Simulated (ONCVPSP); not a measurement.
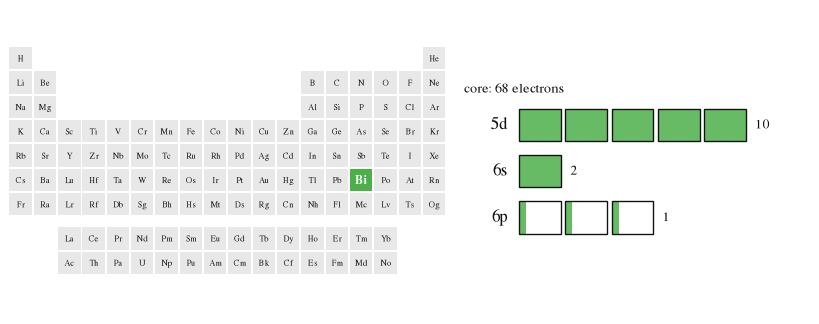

Fig. 1: Left, the place of bismuth in the periodic table; right, the valence shells of the reference configuration: a box for each of the 2l + 1 orbitals, shaded by the share of the shell that is filled, with the electron count at the right.

**Pseudopotential generation for Bi**

- system: bismuth (Bi, Z = 83), core [Xe] 4f14, reference valence 5d10 6s2 6p1 (an ion of charge +2), valence charge 15.
- method: ONCV potential, BLYP, scalar-relativistic, made with ONCVPSP 4.0.1

**Input**
```
# ATOM AND REFERENCE CONFIGURATION
# atsym  z   nc   nv     iexc    psfile
  Bi 83.00   12    3  -106131      upf
#
#   n    l    f
    1    0    2.00
    2    0    2.00
    2    1    6.00
    3    0    2.00
    3    1    6.00
    3    2   10.00
    4    0    2.00
    4    1    6.00
    4    2   10.00
    4    3   14.00
    5    0    2.00
    5    1    6.00
    5    2   10.00
    6    0    2.00
    6    1    1.00
#
# PSEUDOPOTENTIAL AND OPTIMIZATION
# lmax
    2
#
#   l,   rc,      ep,       ncon, nbas, qcut
    0    1.90    0.00    4    9    3.60
    1    2.30    0.00    3    7    4.20
    2    1.60    0.00    4    9    8.40
#
# LOCAL POTENTIAL
# lloc, lpopt,  rc(5),   dvloc0
    4    5    1.05   -1.00
#
# VANDERBILT-KLEINMAN-BYLANDER PROJECTORs
# l, nproj, debl
    0    2    1.00
    1    1    1.80
    2    2    3.70
#
# MODEL CORE CHARGE
# icmod, fcfact, rcfact
    3    2.25    1.65
#
# LOG DERIVATIVE ANALYSIS
# epsh1, epsh2, depsh
   -3.00    5.00    0.02
#
# OUTPUT GRID
# rlmax, drl
    6.00    0.01
#
# TEST CONFIGURATIONS
# ncnf
    4
# nvcnf
#   n    l    f
    3
    5    2   10.00
    6    0    2.00
    6    1    3.00
#
    3
    5    2   10.00
    6    0    2.00
    6    1    2.00
#
    3
    5    2   10.00
    6    0    2.00
    6    1    0.00
#
    3
    5    2   10.00
    6    0    1.00
    6    1    3.00
#
```

Command:
```bash
oncvpsp.x < Bi.dat > Bi.out
```

**Output (extracts)**
```
ONCVPSP  (Optimized Norm-Conservinng Vanderbilt PSeudopotential)
scalar-relativistic version 4.0.1

#   n    l    f        energy (Ha)
    1    0    2.00    -3.3337080E+03
    2    0    2.00    -5.9949984E+02
    2    1    6.00    -5.1279849E+02
    3    0    2.00    -1.4519083E+02
    3    1    6.00    -1.2042991E+02
    3    2   10.00    -9.5595116E+01
    4    0    2.00    -3.3809673E+01
    4    1    6.00    -2.5699429E+01
    4    2   10.00    -1.6441303E+01
    4    3   14.00    -6.2465012E+00
    5    0    2.00    -6.4387470E+00
    5    1    6.00    -4.1595797E+00
    5    2   10.00    -1.6275882E+00
    6    0    2.00    -1.1267179E+00
    6    1    1.00    -7.0610453E-01

Reference configufation results
  iterations    27
  all-electron total energy (Ha)   -2.15310107D+04

Begin loop to  construct optimized pseudo wave functions
and semi-local pseudopoentials for all angular momenta

WARNING wellstate: negative energy specified for n= 7 l=  0
WARNING scattering state with energy  0.25000000
WARNING will be used for the first projector

   Wellstate for l =  0  n =  8
     eigenvalue =   0.2500
     asymptotic potential =   0.7500
     half-point radius =  6.0524

Calculating optimized projector #   1

 for l=   0

    Fraction of norm inside rc  0.430444
    Optimizing pswf for qcut=   3.61 a_B^-1,  ecut=   6.50 Ha
    Residual kinetic energy error=  2.14D-03 Ha
 ERROR pspot:  first pseudo wave function has node,          program will stop
 ERROR pspot: try changing psp parameters for this l
```

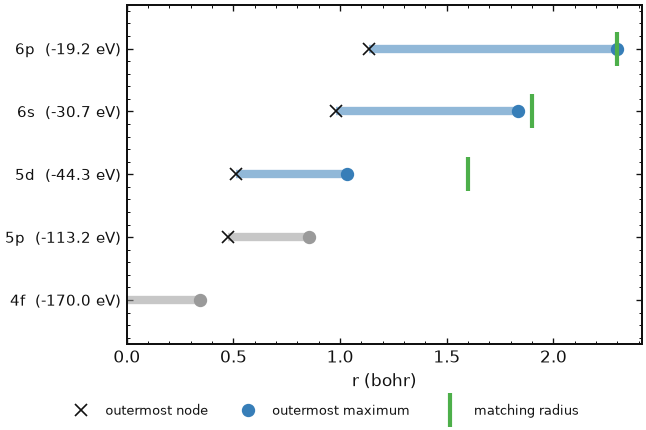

Fig. 2: Outer shells of the all-electron reference atom: each bar runs from the outermost node (or the nucleus) to the outermost maximum of u(r); the tick is the radius chosen for the pseudo-wave. Shells without a tick have no pseudo-wave of their own. Levels, nodes and maxima are from ld1.x, scalar-relativistic.

- Radii against the shells: 5d: 1.60 bohr, outside the maximum; 6s: 1.90 bohr, outside the maximum; 6p: 2.30 bohr, outside the maximum.

**What the run reported**

- outcome: ended with an error
- hardware: 1 CPU thread, shared host

**Diagnosis**

The generator stopped with the message “ERROR pspot: first pseudo wave function has node, program will stop”. In words: the optimised pseudo-wave of the first projector has a node, so the radial equation cannot be inverted for a potential. It was at work on the s channel when it stopped.

The ONCVPSP run behind this lasted 0.37 s of wall time on one thread (processor not recorded).
